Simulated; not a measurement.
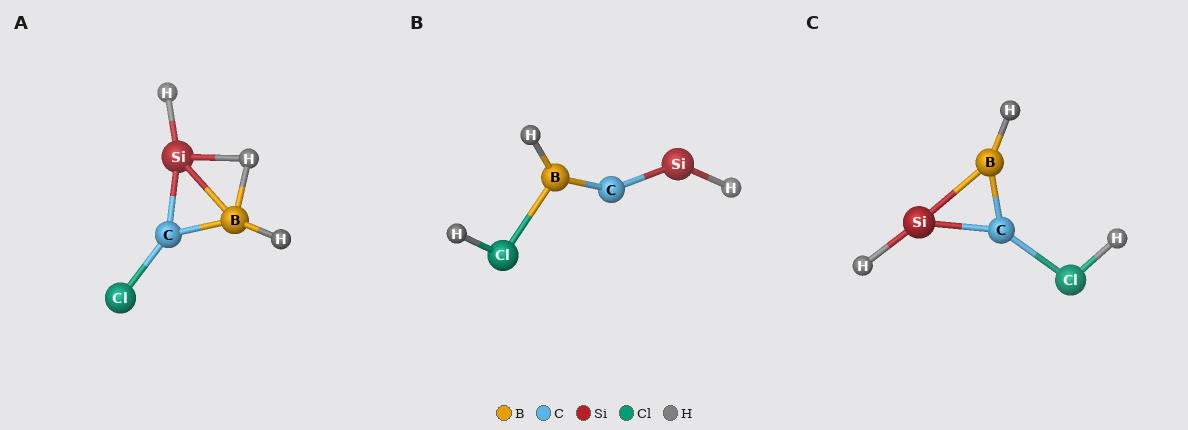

3 stationary structures of one formula. Charge +1, singlet. Geometries: PBE0-D4/def2-TZVP. Electronic energies: RHF-CCSD(T) (frozen core)/def2-TZVPP, without zero-point energy. No frequency run is at hand to confirm each as a minimum. Each is one conformer, not always the lowest.

Which structure is the most stable?

A is lowest (Cs); B lies 0.837 eV above it (Cs), C lies 1.322 eV above it (Cs).

Time and hardware: 3 timed runs behind this (CCSD(T)/def2-TZVPP; inputs of 7 atoms) needed 28 to 32 s of wall time each, on 2 threads of Arm Neoverse V2. The hosts were shared, so the times are rough. The program was a development build.
